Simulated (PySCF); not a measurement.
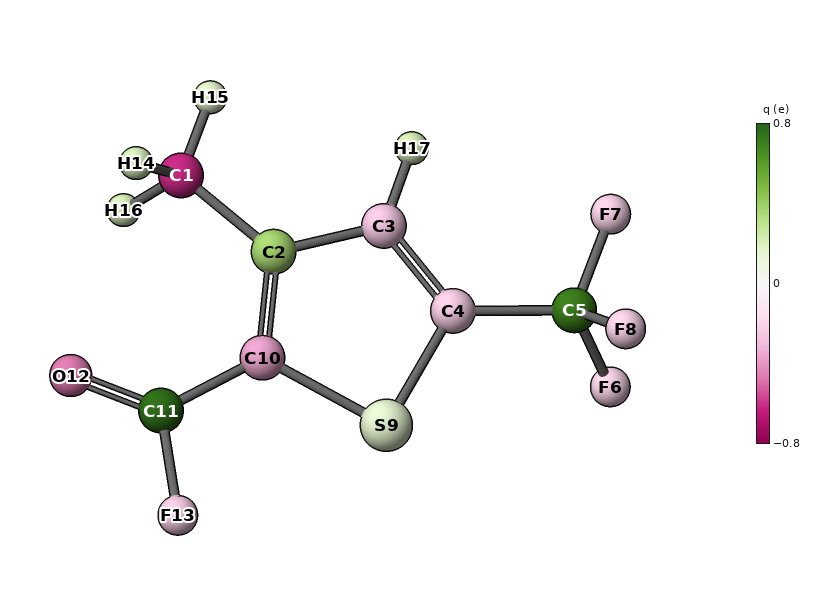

Atoms are coloured by their ESP-fitted charges. The computed structure is the end point of a GFN2-xTB optimisation. No frequency run is at hand to confirm it as a minimum. Method: PBE0/pcSseg-1, gas phase (PySCF 2.14.0).

List the ESP-fitted charges.

| atom | value (e) |
| --- | --- |
| C1 | −0.61 |
| C2 | 0.36 |
| C3 | −0.25 |
| C4 | −0.23 |
| C5 | 0.71 |
| F6 | −0.20 |
| F7 | −0.21 |
| F8 | −0.20 |
| S9 | 0.15 |
| C10 | −0.36 |
| C11 | 0.75 |
| O12 | −0.46 |
| F13 | −0.23 |
| H14 | 0.20 |
| H15 | 0.17 |
| H16 | 0.20 |
| H17 | 0.21 |

Time and hardware: the PBE0/pcSseg-1 NMR shielding run behind this (17 atoms in its input) took 2.7 min (wall time) on one thread (processor not recorded).
